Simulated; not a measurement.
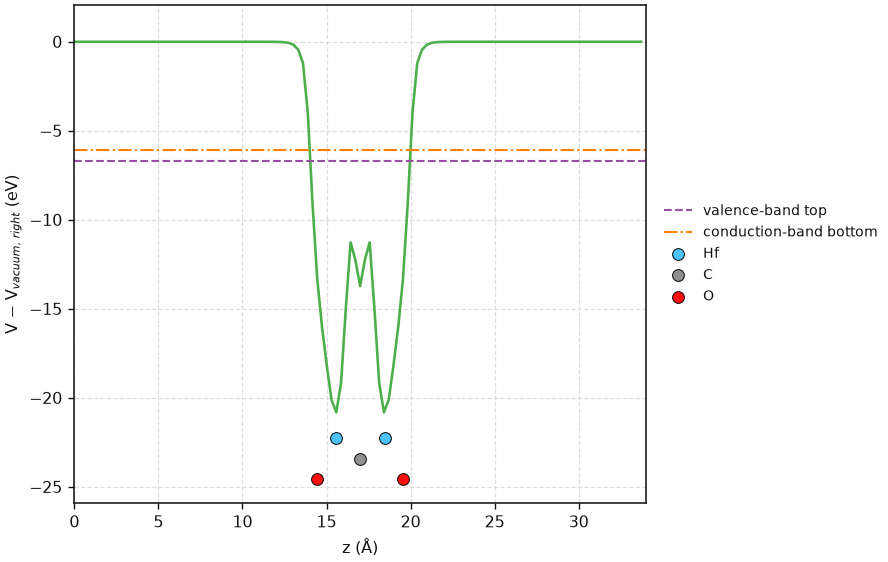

The picture comes from a calculation with the program.

Plane-averaged electrostatic potential energy of an electron across the slab; circles at the bottom mark the heights of the atoms (positions after relaxation).

Input of the run:

```
crystal:
  lattice:
    - [3.1653465037, 0.0, 0.0]
    - [-1.5826732519, 2.741270484, 0.0]
    - [0.0, 0.0, 34.0]
  atoms:
    - { symbol: Hf, position: [0.3333333333, 0.6666666667, 0.5428350431] }
    - { symbol: Hf, position: [0.6666666667, 0.3333333333, 0.4571649569] }
    - { symbol: C, position: [0.0, 0.0, 0.5] }
    - { symbol: O, position: [0.0, 0.0, 0.5749578256] }
    - { symbol: O, position: [0.0, 0.0, 0.4250421744] }
  periodic: [true, true, false]
basis:
  ecutwfc: 420
kpoints:
  mp_grid: { grid: [12, 12, 1] }
hamiltonian:
  xc: pbe
  dispersion: d3bj
scf:
  occupations: { method: gaussian, width: 0.02 }
output:
  forces: true
  stress: true
  eigenvalues: true
relax:
  adjacent_minimum: "off"
  f_tol: 0.005
  max_steps: 80
  cell: { stress_2d_tol: 0.02 }
```

> What are the ionisation potential and the electron affinity of the slab?

From the vacuum level at the right face the ionisation potential is 6.71 eV and the electron affinity 6.09 eV; the left face gives the same. The slab's gap, their difference before rounding, is 0.62 eV. The two vacuum levels agree, so the slab has no net dipole along its normal.

> How thick are slab and vacuum?

The outermost atoms are 5.1 Å apart, which leaves 28.9 Å of vacuum in a cell 34.0 Å high.

Spin-orbit coupling is left out, which matters for Hf.

Cost: the PBE+D3(BJ) cell relaxation behind this (5 atoms in its input) took 38 s on one thread (processor not recorded). The program was a development build.
